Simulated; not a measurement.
# Simulated STM of Pt(110)-(1x2)-Cu surface alloy

What would an STM show on Pt(110)-(1x2)-Cu surface alloy at several biases?

Main program and level: unnamed code; plane-wave DFT, PBE, built-in PAW, in the first sound run; inputs show where later runs differ.

## 1. Starting point

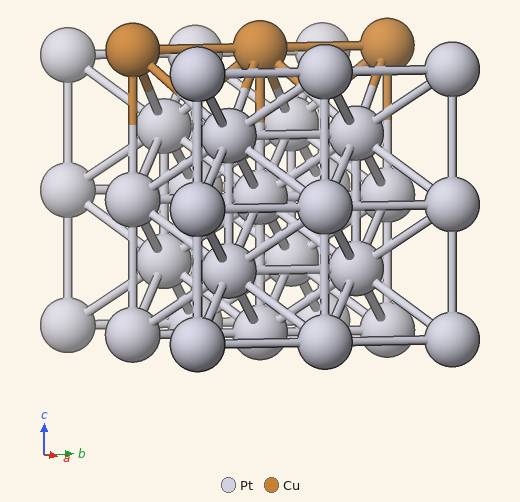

The cell as given, from the side, with the c axis up (platinum light grey, copper orange). 1×2×1 cells are drawn. Some periodic images of atoms are drawn too.

The cell holds 10 atoms: 9 Pt and 1 Cu. Its edges and angles: a = 7.840 Å, b = 2.772 Å, c = 22.844 Å, α = 90.0°, β = 90.0°, γ = 90.0°. Vacuum lies along c.

Structure file:

```cif
data_structure
_symmetry_space_group_name_H-M 'P 1'
_symmetry_Int_Tables_number 1
_cell_length_a 7.8400
_cell_length_b 2.7719
_cell_length_c 22.8437
_cell_angle_alpha 90.000
_cell_angle_beta 90.000
_cell_angle_gamma 90.000
_cell_volume 496.43
loop_
_atom_site_label
_atom_site_type_symbol
_atom_site_fract_x
_atom_site_fract_y
_atom_site_fract_z
_atom_site_occupancy
Pt1 Pt 0.00000 0.00000 0.37209 1
Pt2 Pt 0.50000 0.00000 0.37209 1
Pt3 Pt 0.25000 0.50000 0.43276 1
Pt4 Pt 0.75000 0.50000 0.43276 1
Pt5 Pt 0.00000 0.00000 0.49343 1
Pt6 Pt 0.50000 0.00000 0.49343 1
Pt7 Pt 0.25000 0.50000 0.55410 1
Pt8 Pt 0.75000 0.50000 0.55410 1
Pt9 Pt 0.00000 0.00000 0.61477 1
Cu10 Cu 0.50000 0.00000 0.62791 1
```

## 2. Relaxation

The structure is relaxed first, because levels and dipoles at a surface follow the positions of the outer atoms.

input.yaml

```yaml
crystal:
  lattice:
    - [7.84, 0.0, 0.0]
    - [0.0, 2.7718585823, 0.0]
    - [0.0, 0.0, 22.8437171645]
  atoms:
    - { symbol: Pt, position: [0.0, 0.0, 0.3720935581] }
    - { symbol: Pt, position: [0.5, 0.0, 0.3720935581] }
    - { symbol: Pt, position: [0.25, 0.5, 0.4327636006] }
    - { symbol: Pt, position: [0.75, 0.5, 0.4327636006] }
    - { symbol: Pt, position: [0.0, 0.0, 0.4934336431] }
    - { symbol: Pt, position: [0.5, 0.0, 0.4934336431] }
    - { symbol: Pt, position: [0.25, 0.5, 0.5541036856] }
    - { symbol: Pt, position: [0.75, 0.5, 0.5541036856] }
    - { symbol: Pt, position: [0.0, 0.0, 0.6147737281] }
    - { symbol: Cu, position: [0.5, 0.0, 0.6279064419] }
kpoints:
  mp_grid: { grid: [4, 10, 1] }
hamiltonian:
  xc: pbe
scf:
  occupations: { method: fermi_dirac, width: 0.1 }
  convergence: { dr2_threshold: 1.0e-08 }
efield:
  axis: 3
  dipole_correction: true
  ramp_position: 0.97
  ramp_width: 0.06
relax:
  f_tol: 0.015
  max_steps: 90
  constraints: [{ sites: [0, 1, 2, 3] }]
output:
  write_potential: true
  write_density: true
  volumetric_format: npy
```

Started as:

```console
$ dft run input.yaml --threads 4 --pin off --max-ram 6144MiB --backend cpu --events-out ev --progress --plain --runs-dir out
```

Numbers of over 12 decimals in the logs are rounded to 6 here.

Log:

```text
Engine: dft, x86_64-unknown-linux-gnu
Pseudopotentials: kind: paw
Pseudopotential: Pt, paw, valence charge 18, recommended cutoff 420 eV (normal), Pt.paw
Pseudopotential: Cu, paw, valence charge 19, recommended cutoff 420 eV (normal), Cu.paw
Functional definition: PBE
  parameter kappa = 0.804
  parameter beta = 0.066725
  exchange = pbe_x(kappa = kappa, mu = beta*pi^2/3)
  correlation = pbe_c(beta = beta)
Crystal: 10 atoms, lattice volume = 496.425 Å³
Basis set: ecut = 420 eV, 9739 PW (Γ), exchange–correlation on 108×40×320 points (8 copies of the dense FFT grid, shifted against one another)
Bands: 109, of which v1, the nominal top of the filled ones, is band 91 counted from 1 (90 counted from 0)
Symmetry: 4 space group operations
Space group: Pmm2 (ITA 25), of the structure as read, at distance tolerance 7.9e-5 Å
k-points: 18 of 40
Non-local potential: Pt, projectors of the file, l = 0: 3, l = 1: 2, l = 2: 2, l = 3: 1
Non-local potential: Cu, projectors of the file, l = 0: 3, l = 1: 2, l = 2: 3, l = 3: 1
PAW form: soft (Blöchl's): semilocal exchange-correlation on the pseudo side does not see the compensation charge
PAW one-centre angular grid: Pt, 590 points (default); XC on 64 Gauss nodes
PAW one-centre angular grid: Cu, 590 points (default); XC on 64 Gauss nodes
Initial density: superposition of atomic densities (neutral atoms: chi_scale 0, normalization atom), corrected by the library's trained network
Initial wavefunctions: pseudopotential atomic-orbital guess
Functional: x = pbe(κ = 0.804, μ = 0.219515), c = pbe(β = 0.066725)
SCF iter   1: F=—  HF=-119327.284628 eV  |F-HF|=—  |Δ(HF+E_count)|=         —  Δρ=7.75e-3  dr2=1.69e0  ethr=1.77e-3  p=0.058 e·Å  D=2.11e-2 V/Å  ΔV_dip=-0.48 eV  dr2_dipole=1.02e-1  V_vac-E_F(+/−)=4.54/5.02 eV  ⟨swp⟩=7.6  Hψ=8178  notcnv=0  defer=63
efield: sawtooth ramp at fractional position 0.9700 (set: `efield.ramp_position`, or a place that a band, a saddle search or an elastic batch's reference lends), width 0.0600; the density the first Hamiltonian is built on has a dipole p = 0.058 e·Å; the dipole correction subtracts the counter field D = 2.11e-2 V/Å, which shifts the + side's vacuum level by -0.48 eV against the − side's; the planar-averaged density in the ramp window peaks in size at 5.5e-6 e/Å³
preconditioner: auto → LDOS  [metal: Δε(μ)=0.007 eV  Ē_g=6.717 eV  σ=0.100 eV  W_gap=0.02  n_scr=78 (ndim 8)  ℏωp=16.7 eV  f_vac=0.621  D(μ)=16.21/eV (n_scr^D=108)  β→1.0]
SCF iter   2: F=—  HF=-119327.232472 eV  |F-HF|=—  |Δ(HF+E_count)|=   5.22e-2  Δρ=4.85e-3  dr2=1.48e-1  ethr=9.32e-4  p=0.065 e·Å  D=2.37e-2 V/Å  ΔV_dip=-0.54 eV  dr2_dipole=2.76e-3  V_vac-E_F(+/−)=4.81/5.35 eV  ⟨swp⟩=2.4  Hψ=2440  notcnv=0  defer=106
SCF iter   3: F=—  HF=-119327.222859 eV  |F-HF|=—  |Δ(HF+E_count)|=   9.61e-3  Δρ=2.44e-3  dr2=9.19e-2  ethr=8.16e-5  p=0.066 e·Å  D=2.39e-2 V/Å  ΔV_dip=-0.55 eV  dr2_dipole=7.12e-4  V_vac-E_F(+/−)=4.75/5.29 eV  ⟨swp⟩=2.0  Hψ=2978  notcnv=0  defer=106
SCF iter   4: F=—  HF=-119327.216721 eV  |F-HF|=—  |Δ(HF+E_count)|=   6.14e-3  Δρ=1.62e-3  dr2=1.48e-2  ethr=5.07e-5  p=0.065 e·Å  D=2.37e-2 V/Å  ΔV_dip=-0.54 eV  dr2_dipole=7.07e-6  V_vac-E_F(+/−)=4.81/5.35 eV  ⟨swp⟩=2.0  Hψ=2717  notcnv=0  defer=106
SCF iter   5: F=—  HF=-119327.215411 eV  |F-HF|=—  |Δ(HF+E_count)|=   1.31e-3  Δρ=8.90e-4  dr2=5.89e-3  ethr=8.20e-6  p=0.067 e·Å  D=2.44e-2 V/Å  ΔV_dip=-0.56 eV  dr2_dipole=2.48e-5  V_vac-E_F(+/−)=4.81/5.36 eV  ⟨swp⟩=2.2  Hψ=3264  notcnv=0  defer=106
SCF iter   6: F=—  HF=-119327.215136 eV  |F-HF|=—  |Δ(HF+E_count)|=   2.75e-4  Δρ=3.23e-4  dr2=1.42e-3  ethr=3.26e-6  p=0.067 e·Å  D=2.44e-2 V/Å  ΔV_dip=-0.56 eV  dr2_dipole=1.11e-5  V_vac-E_F(+/−)=4.81/5.37 eV  ⟨swp⟩=2.0  Hψ=2308  notcnv=0  defer=106
SCF iter   7: F=—  HF=-119327.215071 eV  |F-HF|=—  |Δ(HF+E_count)|=   6.43e-5  Δρ=1.52e-4  dr2=1.69e-4  ethr=7.82e-7  p=0.067 e·Å  D=2.45e-2 V/Å  ΔV_dip=-0.56 eV  dr2_dipole=5.50e-9  V_vac-E_F(+/−)=4.81/5.37 eV  ⟨swp⟩=1.9  Hψ=2335  notcnv=0  defer=106
SCF iter   8: F=—  HF=-119327.215094 eV  |F-HF|=—  |Δ(HF+E_count)|=   2.23e-5  Δρ=5.59e-5  dr2=3.65e-5  ethr=9.34e-8  p=0.067 e·Å  D=2.45e-2 V/Å  ΔV_dip=-0.56 eV  dr2_dipole=2.29e-7  V_vac-E_F(+/−)=4.81/5.37 eV  ⟨swp⟩=2.0  Hψ=2722  notcnv=0  defer=106
SCF iter   9: F=—  HF=-119327.215118 eV  |F-HF|=—  |Δ(HF+E_count)|=   2.40e-5  Δρ=2.33e-5  dr2=6.29e-6  ethr=2.01e-8  p=0.067 e·Å  D=2.45e-2 V/Å  ΔV_dip=-0.56 eV  dr2_dipole=4.74e-9  V_vac-E_F(+/−)=4.81/5.37 eV  ⟨swp⟩=2.0  Hψ=2262  notcnv=0  defer=106
SCF iter  10: F=—  HF=-119327.215135 eV  |F-HF|=—  |Δ(HF+E_count)|=   1.74e-5  Δρ=1.28e-5  dr2=1.34e-6  ethr=3.48e-9  p=0.067 e·Å  D=2.45e-2 V/Å  ΔV_dip=-0.56 eV  dr2_dipole=2.67e-9  V_vac-E_F(+/−)=4.81/5.37 eV  ⟨swp⟩=1.9  Hψ=2302  notcnv=0  defer=105
SCF iter  11: F=—  HF=-119327.215136 eV  |F-HF|=—  |Δ(HF+E_count)|=   1.03e-6  Δρ=3.91e-6  dr2=1.53e-7  ethr=7.38e-10  p=0.067 e·Å  D=2.45e-2 V/Å  ΔV_dip=-0.56 eV  dr2_dipole=1.30e-8  V_vac-E_F(+/−)=4.81/5.37 eV  ⟨swp⟩=2.0  Hψ=2386  notcnv=0  defer=105
SCF iter  12: F=—  HF=-119327.215137 eV  |F-HF|=—  |Δ(HF+E_count)|=   6.38e-7  Δρ=1.53e-6  dr2=2.87e-8  ethr=8.45e-11  p=0.067 e·Å  D=2.45e-2 V/Å  ΔV_dip=-0.56 eV  dr2_dipole=3.99e-9  V_vac-E_F(+/−)=4.81/5.37 eV  ⟨swp⟩=2.1  Hψ=2678  notcnv=0  defer=105
SCF iter  13: F=-119327.215137 eV  HF=-119327.215137 eV  |F-HF|=2.63e-9  |Δ(HF+E_count)|=   8.21e-8  Δρ=1.39e-6  dr2=9.75e-9  ethr=5.52e-12  p=0.067 e·Å  D=2.44e-2 V/Å  ΔV_dip=-0.56 eV  dr2_dipole=2.55e-10  V_vac-E_F(+/−)=4.81/5.37 eV  ⟨swp⟩=9.5  Hψ=13172  notcnv=0
SCF 1 converged in 13 iterations: F = -119327.215137 eV  dr2 = 9.75e-9
  greatest PAW one-centre occupation: 1.000 electrons in one spin orbital (limit 2), on the Cu atom at site 9 (counted from 0), in its partial waves of l = 0
relax step   1: F+E_penalty+E_count = -119327.21513697 eV  Δ(F+E_penalty+E_count) = +0.000e0 eV  max|allowed force component| = 1.536e0 eV/Å  Δτ_max = 0.0000 Å  (13 SCF iters, accepted)
Initial density: handed on by an earlier stage of this run
Initial wavefunctions: those handed on with the density
iter 1 solved again at ethr=6.57e-4 eV; its pass at ethr=3.10e-3 eV (dr2=1.19e0 eV) is discarded
SCF iter   1: F=—  HF=-119328.017067 eV  |F-HF|=—  |Δ(HF+E_count)|=         —  Δρ=1.54e-2  dr2=1.19e0  ethr=6.57e-4  p=0.067 e·Å  D=2.45e-2 V/Å  ΔV_dip=-0.56 eV  dr2_dipole=1.47e-1  V_vac-E_F(+/−)=4.82/5.37 eV  ⟨swp⟩=1.2  Hψ=7587  notcnv=0  defer=92
[...]
SCF 3 converged in 13 iterations: F = -119328.012581 eV  dr2 = 5.37e-9
relax step   3: F+E_penalty+E_count = -119328.01258130 eV  Δ(F+E_penalty+E_count) = -8.732e-2 eV  max|allowed force component| = 3.802e-1 eV/Å  Δτ_max = 0.1971 Å  (13 SCF iters, accepted)
[...]
relax step   4: F+E_penalty+E_count = -119328.02033063 eV  Δ(F+E_penalty+E_count) = -7.749e-3 eV  max|allowed force component| = 2.186e-1 eV/Å  Δτ_max = 0.0819 Å  (12 SCF iters, accepted)
[...]
relax step   5: F+E_penalty+E_count = -119328.02700049 eV  Δ(F+E_penalty+E_count) = -6.670e-3 eV  max|allowed force component| = 2.532e-2 eV/Å  Δτ_max = 0.0367 Å  (11 SCF iters, accepted)
SCF iter   1: F=—  HF=-119328.027195 eV  |F-HF|=—  |Δ(HF+E_count)|=         —  Δρ=4.38e-4  dr2=1.34e-3  ethr=2.34e-6  p=0.042 e·Å  D=1.54e-2 V/Å  ΔV_dip=-0.35 eV  dr2_dipole=1.64e-4  V_vac-E_F(+/−)=4.96/5.31 eV  ⟨swp⟩=2.2  Hψ=3531  notcnv=0  defer=117
efield: sawtooth ramp at fractional position 0.9700 (set: `efield.ramp_position`, or a place that a band, a saddle search or an elastic batch's reference lends), width 0.0600; the density the first Hamiltonian is built on has a dipole p = 0.042 e·Å; the dipole correction subtracts the counter field D = 1.54e-2 V/Å, which shifts the + side's vacuum level by -0.35 eV against the − side's; the planar-averaged density in the ramp window peaks in size at 1.8e-6 e/Å³
preconditioner: auto → LDOS  [metal: Δε(μ)=0.007 eV  Ē_g=6.915 eV  σ=0.100 eV  W_gap=0.02  n_scr=78 (ndim 8)  ℏωp=16.7 eV  f_vac=0.628  D(μ)=16.62/eV (n_scr^D=108)  β→1.0]
SCF iter   2: F=—  HF=-119328.027116 eV  |F-HF|=—  |Δ(HF+E_count)|=   7.85e-5  Δρ=1.61e-4  dr2=2.80e-4  ethr=7.40e-7  p=0.042 e·Å  D=1.55e-2 V/Å  ΔV_dip=-0.35 eV  dr2_dipole=3.30e-5  V_vac-E_F(+/−)=4.96/5.31 eV  ⟨swp⟩=2.0  Hψ=3375  notcnv=0  defer=117
SCF iter   3: F=—  HF=-119328.027106 eV  |F-HF|=—  |Δ(HF+E_count)|=   1.04e-5  Δρ=1.42e-4  dr2=1.54e-4  ethr=1.55e-7  p=0.042 e·Å  D=1.52e-2 V/Å  ΔV_dip=-0.35 eV  dr2_dipole=2.79e-6  V_vac-E_F(+/−)=4.96/5.31 eV  ⟨swp⟩=2.0  Hψ=3008  notcnv=0  defer=117
SCF iter   4: F=—  HF=-119328.027087 eV  |F-HF|=—  |Δ(HF+E_count)|=   1.92e-5  Δρ=5.44e-5  dr2=1.44e-5  ethr=8.53e-8  p=0.042 e·Å  D=1.53e-2 V/Å  ΔV_dip=-0.35 eV  dr2_dipole=1.02e-7  V_vac-E_F(+/−)=4.96/5.31 eV  ⟨swp⟩=2.0  Hψ=2870  notcnv=0  defer=117
SCF iter   5: F=—  HF=-119328.027087 eV  |F-HF|=—  |Δ(HF+E_count)|=   7.12e-8  Δρ=2.16e-5  dr2=2.07e-6  ethr=7.94e-9  p=0.042 e·Å  D=1.53e-2 V/Å  ΔV_dip=-0.35 eV  dr2_dipole=5.94e-8  V_vac-E_F(+/−)=4.96/5.31 eV  ⟨swp⟩=3.0  Hψ=3567  notcnv=0  defer=117
SCF iter   6: F=—  HF=-119328.027088 eV  |F-HF|=—  |Δ(HF+E_count)|=   1.39e-6  Δρ=7.00e-6  dr2=3.91e-7  ethr=1.14e-9  p=0.042 e·Å  D=1.53e-2 V/Å  ΔV_dip=-0.35 eV  dr2_dipole=2.26e-8  V_vac-E_F(+/−)=4.96/5.31 eV  ⟨swp⟩=2.0  Hψ=2635  notcnv=0  defer=117
SCF iter   7: F=—  HF=-119328.027089 eV  |F-HF|=—  |Δ(HF+E_count)|=   6.10e-7  Δρ=3.46e-6  dr2=1.04e-7  ethr=2.16e-10  p=0.042 e·Å  D=1.53e-2 V/Å  ΔV_dip=-0.35 eV  dr2_dipole=2.68e-9  V_vac-E_F(+/−)=4.96/5.31 eV  ⟨swp⟩=1.7  Hψ=2267  notcnv=0  defer=117
SCF iter   8: F=—  HF=-119328.027089 eV  |F-HF|=—  |Δ(HF+E_count)|=   7.26e-8  Δρ=1.65e-6  dr2=1.70e-8  ethr=5.73e-11  p=0.042 e·Å  D=1.53e-2 V/Å  ΔV_dip=-0.35 eV  dr2_dipole=8.40e-11  V_vac-E_F(+/−)=4.96/5.31 eV  ⟨swp⟩=1.7  Hψ=2089  notcnv=0  defer=117
SCF iter   9: F=-119328.027089 eV  HF=-119328.027089 eV  |F-HF|=2.75e-8  |Δ(HF+E_count)|=   4.33e-8  Δρ=2.91e-7  dr2=9.35e-10  ethr=5.52e-12  p=0.042 e·Å  D=1.53e-2 V/Å  ΔV_dip=-0.35 eV  dr2_dipole=2.50e-11  V_vac-E_F(+/−)=4.96/5.31 eV  ⟨swp⟩=9.0  Hψ=12652  notcnv=0
SCF 6 converged in 9 iterations: F = -119328.027089 eV  dr2 = 9.35e-10
relax step   6: F+E_penalty+E_count = -119328.02708895 eV  Δ(F+E_penalty+E_count) = -8.846e-5 eV  max|allowed force component| = 2.795e-3 eV/Å  Δτ_max = 0.0073 Å  (9 SCF iters, accepted)
NSCF: frozen V_eff on 18 k-points
the band table was solved once a step of the walk had ended and its energy, with any forces and stress, was formed, with the checks that follow a solve (10643 applications of the Hamiltonian). They found nothing against the state; the energy, forces and stress were not computed again (output.eigenvalues in the input reference)
WARN: The output density's exchange-correlation potential varies sharply where the density is thin. Do not read a vacuum level from v_tot or v_xc, or from such a field of the output density. On a cell that repeats whose density bears no net charge and no dipole along the vacuum's axis use v_es (v_loc + v_h of the components); under efield.dipole_correction with no amplitude use v_es + v_field, which holds any externa [...]
SCF converged after 9 iterations
Free energy (F): -119328.027089 eV
Harris-Foulkes:  -119328.027089 eV  (|F-HF|=2.75e-8)
Internal energy: -119327.491388 eV  (E = F + TS)
E sigma→0 (E₀):  -119327.759238 eV
Entropy (-TS):   -0.535701 eV (-53.570 meV/atom)
Fermi energy:    3.125665 eV
Dipole field:    D = 0.015301 V/Å  (p = 0.041978 e·Å, saw-weighted, corrected)
Work function:   Φ+ = 4.9586 eV   Φ− = 5.3082 eV
Levels:          The Fermi level and band energies are counted from a zero that moves with the ramp; work functions are not
--- Per-component energies (eV) ---
  E_band       = -4958.202910
  E_kinetic    = 6026.380411
  E_local      = -269695.619012  (includes V_loc(G=0)·N_el)
  E_nonlocal   = 2198.418049
  E_hartree    = 131199.347478
  E_xc         = -2435.031658
  E_vxc        = -2826.302383  (∫ρ·V_xc dr)
  E_paw        = -86755.186583  (= ΣΔE_a)
  E_vpaw       = -3060.033989  (= ΣTr[D̂ρ^β])
  E_aug_tail   = 0.002052  (compensation charges beyond the density's cutoff)
  E_efield     = 0.000321  (sawtooth field / dipole correction)
  E_vefield    = 0.262202  (∫n·V_field dr)
  E_ewald      = 100134.197553
  E_smearing   = -0.535701  (= −TS)
  E_closure    = 0.000000  (closes the sum)
  Σ components = -119328.027089   (vs F -119328.027089, Δ=0.00e0)
--- Forces (eV/Å), atoms counted from 1 ---
  atom   1  Pt    -0.00000000    -0.00000000     0.72692902
  atom   2  Pt    -0.00000000     0.00000000     0.59022067
  atom   3  Pt     0.31610926    -0.00000000    -0.65796701
  atom   4  Pt    -0.31610926     0.00000000    -0.65796701
  atom   5  Pt    -0.00000000     0.00000000     0.00000472
  atom   6  Pt    -0.00000000     0.00000000     0.00099856
  atom   7  Pt    -0.00071468     0.00000000     0.00028468
  atom   8  Pt     0.00071468    -0.00000000     0.00028468
  atom   9  Pt     0.00000000    -0.00000000    -0.00279534
  atom  10  Cu    -0.00000000    -0.00000000     0.00000560
  max |Σ_I F_I| component: 1.42e-6 eV/Å
--- Band table (eV; the first three rows and the last of 18) ---
  k-point 0: bands = [... 87 lower, 2.7564, 2.7793, 2.7936, 3.0431, 3.0478, 3.1397, 3.1402, 3.1651, ... 14 higher]
  k-point 1: bands = [... 87 lower, 2.6285, 2.6377, 2.6970, 2.7605, 2.9283, 3.0792, 3.1597, 3.3286, ... 14 higher]
  k-point 2: bands = [... 87 lower, 2.4882, 2.5678, 2.7884, 2.9769, 3.0355, 3.2095, 3.4410, 3.5613, ... 14 higher]
  k-point 17: bands = [... 87 lower, 3.4319, 3.4544, 3.4624, 4.9433, 5.0895, 5.1156, 5.3269, 6.2775, ... 14 higher]
--- Relaxed structure (6 steps of the walk, 6 accepted, 0 SCFs on fresh bases) ---
  F+E_penalty+E_count = -119328.02708895 eV   max|allowed force component| = 2.795e-3 eV/Å
  atoms:
    - { symbol: Pt, position: [0.0, 0.0, 0.372094] }
    - { symbol: Pt, position: [0.5, 0.0, 0.372094] }
    - { symbol: Pt, position: [0.25, 0.500000, 0.432764] }
    - { symbol: Pt, position: [0.75, 0.500000, 0.432764] }
    - { symbol: Pt, position: [0, 0, 0.493765] }
    - { symbol: Pt, position: [0.5, 0, 0.496858] }
    - { symbol: Pt, position: [0.260679, 0.500000, 0.563797] }
    - { symbol: Pt, position: [0.739321, 0.500000, 0.563797] }
    - { symbol: Pt, position: [5.646073461705214e-19, 0, 0.611283] }
    - { symbol: Cu, position: [0.5, 0, 0.612939] }
```

Wall time 2 min (4 threads of AMD EPYC 7B13 (Zen 3), shared host); peak memory 1.7 GiB; 7.8 min of CPU time.

The steps of the relaxation:

| step | energy less that of the first step (eV) | largest force component (eV/Å) |
| --- | --- | --- |
| 1 | 0.0000 | 1.5364 |
| 2 | -0.7101 | 0.7700 |
| 3 | -0.7974 | 0.3802 |
| 4 | -0.8052 | 0.2186 |
| 5 | -0.8119 | 0.0253 |
| 6 | -0.8120 | 0.0028 |

The run keeps the 4 symmetry operations that it works with, so distortions that break them were not tested.

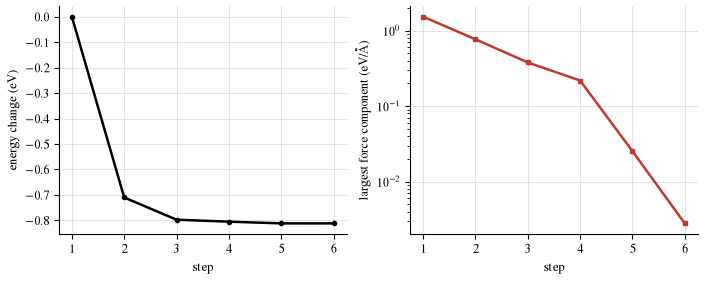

Energy and largest force along the relaxation.

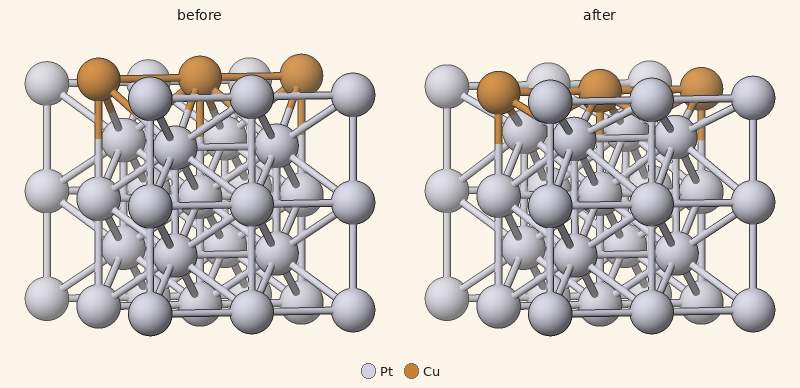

Before and after, at one scale.

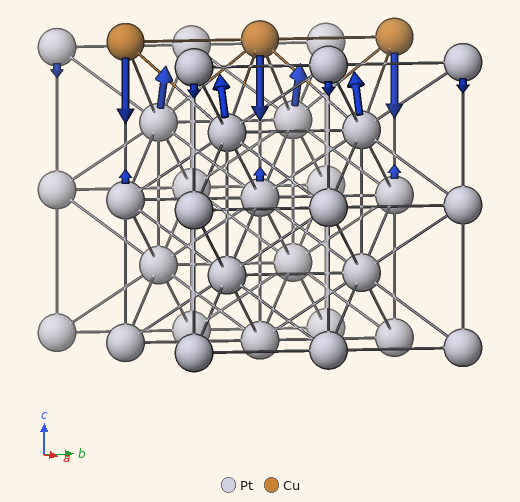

Displacements in the relaxation, exaggerated; the longest in the cell stands for 0.34 Å. 1×2×1 cells are drawn. Some periodic images of atoms are drawn too.

The atoms that moved most (Å):

| atom | dx | dy | dz | length |
| --- | --- | --- | --- | --- |
| Cu10 | 0.000 | 0.000 | -0.342 | 0.342 |
| Pt7 | 0.084 | 0.000 | 0.221 | 0.237 |
| Pt8 | -0.084 | 0.000 | 0.221 | 0.237 |
| Pt9 | 0.000 | 0.000 | -0.080 | 0.080 |
| Pt6 | 0.000 | 0.000 | 0.078 | 0.078 |
| Pt5 | 0.000 | 0.000 | 0.008 | 0.008 |

This step gave:

| Property | Result |
| --- | --- |
| energy at zero smearing | -119327.7592 eV |
| work function, upper face | 4.959 eV |
| work function, lower face | 5.308 eV |
| dipole along the normal | 0.04198 e·Å |
| step between the vacuum levels | -0.3495 eV |

The relaxation took 6 steps and lowered the energy by 0.81 eV; the largest force on the free atoms ends at 0.0028 eV/Å.

The work function of the upper face is 4.96 eV.

(Part 1 of 3 ends here.)

[Logs are printed without paths, hosts, clocks, repeated set-up lines and the standing remarks that a program may print on its own settings, such as how far it seeks lower states.]

[Hosts, paths, dates, database ids (printed as entryN), source tags and the programs' standing remarks are cut or masked in the printed files.]
